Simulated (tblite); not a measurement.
**CH$_{8}$NPSi: frequency calculation**

CH$_{8}$NPSi, SMILES C[SiH](N)P, computed with GFN2-xTB, R-SCC, ALPB solvent thf (tblite 0.8.0).

The geometry was optimised with GFN2-xTB.

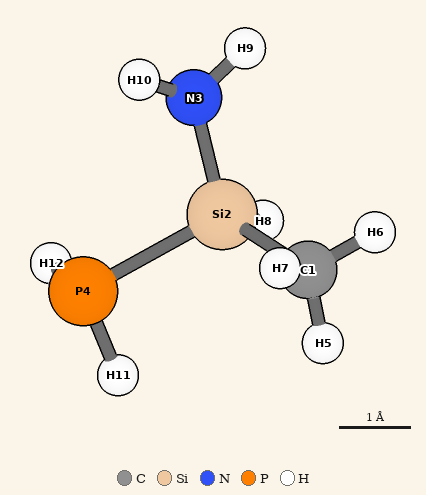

**Figure 1.** The structure (ball-and-stick view, seen at a tilt; atoms are numbered from 1 in the order of the input). Bond lengths as drawn: C–H 1.09 Å, C–Si 1.91 Å, H–N 1.01 Å, H–P 1.38 Å, H–Si 1.48 Å, N–Si 1.72 Å and P–Si 2.26 Å.

## Input file (run.py)
```python
"""GFN2-xTB harmonic vibrations"""
import json
import numpy as np
from tblite.interface import Calculator
from tblite.interface import symbols_to_numbers
from ase.data import atomic_masses

symbols = list(map(str, np.loadtxt("start.xyz", skiprows=2, usecols=0, dtype=str, ndmin=1)))
numbers = np.array(symbols_to_numbers(symbols))
positions = np.loadtxt("start.xyz", skiprows=2, usecols=(1, 2, 3), ndmin=2) / 0.5291772

tb = Calculator("GFN2-xTB", numbers, positions, charge=0, uhf=0)
tb.set("verbosity", 0)
tb.set("accuracy", 0.1)
tb.add("alpb-solvation", "thf", "bar1mol")
wfn = tb.singlepoint()
h = 0.005  # bohr
n = positions.size
H, D = np.zeros((n, n)), np.zeros((n, 3))
for a in range(n):
    g, d = [], []
    for sign in (1, -1):
        x = positions.ravel().copy()
        x[a] += sign * h
        tb.update(x.reshape(-1, 3))
        y = tb.singlepoint()
        g.append(y.get('gradient').ravel())
        d.append(y.get('dipole'))
    H[a], D[a] = (g[0] - g[1]) / (2 * h), (d[0] - d[1]) / (2 * h)
mass = np.repeat(atomic_masses[numbers], 3)
H = (H + H.T) / 2 / np.sqrt(np.outer(mass, mass))
# project out translations and rotations
com = positions - atomic_masses[numbers] @ positions / atomic_masses[numbers].sum()
T = [np.tile(v, len(numbers)) for v in np.eye(3)] + [np.cross(com, v).ravel() for v in np.eye(3)]
U, sv, _ = np.linalg.svd((np.array(T) * np.sqrt(mass)).T)
Q = U[:, (sv > 1e-3 * sv.max()).sum():]
w, V = np.linalg.eigh(Q.T @ H @ Q)
freq = np.sign(w) * np.sqrt(np.abs(w)) * 5140.487
inten = (((Q @ V).T / np.sqrt(mass)) @ D) ** 2
inten = inten.sum(axis=1) * 974.88
print(f"E = {wfn.get('energy'):.8f} Eh, max gradient {np.abs(wfn.get('gradient')).max():.2e} Eh/bohr")
print("mode   frequency/cm^-1   IR/(km/mol)")
for i, (v, s) in enumerate(zip(freq, inten), 1):
    print(f"{i:4d} {v:14.2f} {s:14.3f}")
zpe = freq[freq > 0].sum() / 2 / 219474.63
print(f"imaginary modes: {(freq < -10).sum()}, zero-point energy {zpe:.6f} Eh = {zpe * 2625.4996:.4f} kJ/mol")
out = {k: np.asarray(wfn.get(k)).tolist() for k in ("energy", "gradient", "charges", "dipole", "orbital-energies", "orbital-occupations")}
out.update(symbols=symbols, positions=(positions * 0.529177210903).tolist(), frequencies=freq.tolist(), intensities=inten.tolist(), zpe=zpe)
json.dump(out, open("results.json", "w"))
```

## File start.xyz
```
12
start geometry
C     -0.421395     1.341030    -0.920923
Si    -0.145893    -0.022027     0.388850
N      1.316101     0.041222     1.292105
P     -0.055335    -2.002872    -0.690084
H     -1.379878     1.228174    -1.420201
H     -0.404586     2.325339    -0.462271
H      0.350150     1.317039    -1.686815
H     -1.236410     0.040143     1.381038
H      1.557971     0.871063     1.808147
H      2.143732    -0.417319     0.945640
H     -1.383555    -1.972947    -1.072375
H     -0.340702    -2.748747     0.436989
```

Hardware: 1 thread of Intel Xeon (Sapphire Rapids), 192 GiB of memory available, shared host.

Launch command:
```bash
python run.py
```

## Output
```
E = -13.39788304 Eh, max gradient 9.92e-05 Eh/bohr
mode   frequency/cm^-1   IR/(km/mol)
   1          77.08          8.620
   2         114.95          0.267
   3         133.97          3.290
   4         167.41         16.481
   5         182.59          2.349
   6         224.37         15.100
   7         429.56        272.132
   8         452.35         37.872
   9         598.56        237.976
  10         664.28         47.579
  11         672.97          2.178
  12         689.28          1.938
  13         723.65        128.352
  14         775.32         12.226
  15         808.92         60.705
  16         835.71        298.462
  17         918.60        207.980
  18        1156.85         23.494
  19        1363.85         10.872
  20        1477.08          6.741
  21        1480.47         79.560
  22        1483.06          2.739
  23        2114.15        404.272
  24        2275.55        212.128
  25        2366.39        354.174
  26        3023.80         37.422
  27        3030.82         54.501
  28        3036.94         22.774
  29        3465.66         46.681
  30        3506.62          3.095
imaginary modes: 0, zero-point energy 0.087142 Eh = 228.7906 kJ/mol
```

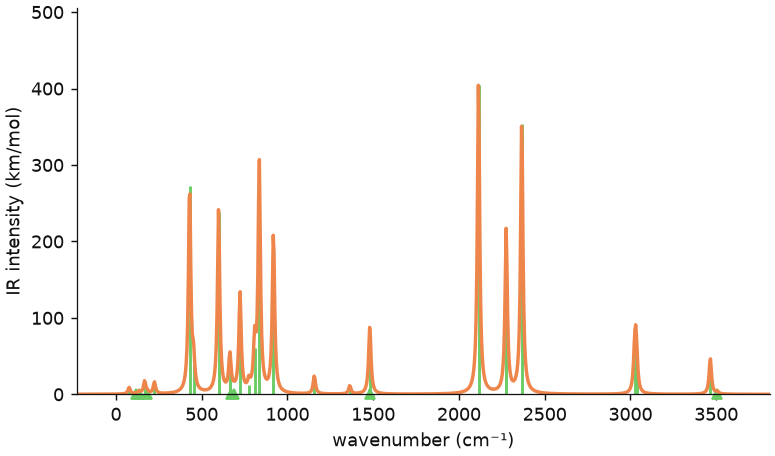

**Figure 2.** Harmonic infrared spectrum, unscaled: sticks (degenerate modes added up, dark ones marked on the axis) with a Lorentzian envelope of 16 cm⁻¹ full width, scaled to the tallest stick. 30 modes from 77 to 3507 cm⁻¹, none imaginary. The strongest line is at 2114 cm⁻¹ (404 km/mol).

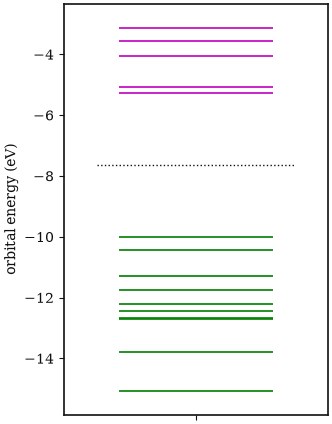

**Figure 3.** Orbital energies near the frontier; the dotted line parts filled from empty levels, and levels within 0.02 eV of each other stand side by side. Highest filled −10.00 eV, lowest empty −5.28 eV, 4.72 eV apart.

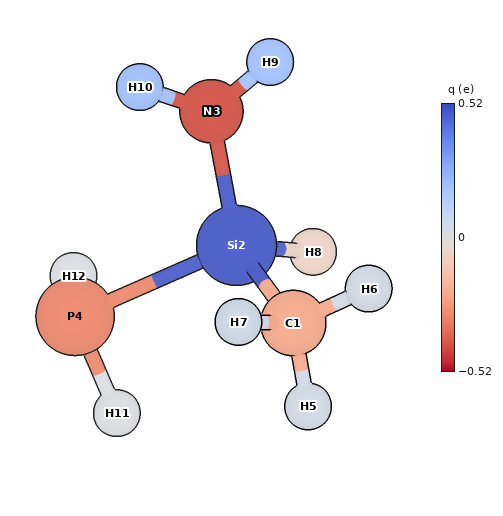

**Figure 4.** Mulliken charges, as the colour of each atom (ball-and-stick view, seen at a tilt; atoms are numbered from 1 in the order of the input). By element: C −0.21, Si +0.50, N −0.43, P −0.32 and H −0.07 to +0.20 e.

## Summary

```tsv
quantity	value
outcome	converged
total energy	−13.397883 hartree
basis functions	34
largest force	0.006 eV/Å
HOMO	−10.00 eV
LUMO	−5.28 eV
zero-point energy	0.087142 hartree
dipole moment	2.65 D
wavenumbers, lowest and highest	77 and 3507 cm⁻¹
wall time	0.65 s
peak memory	0.067 GiB
```
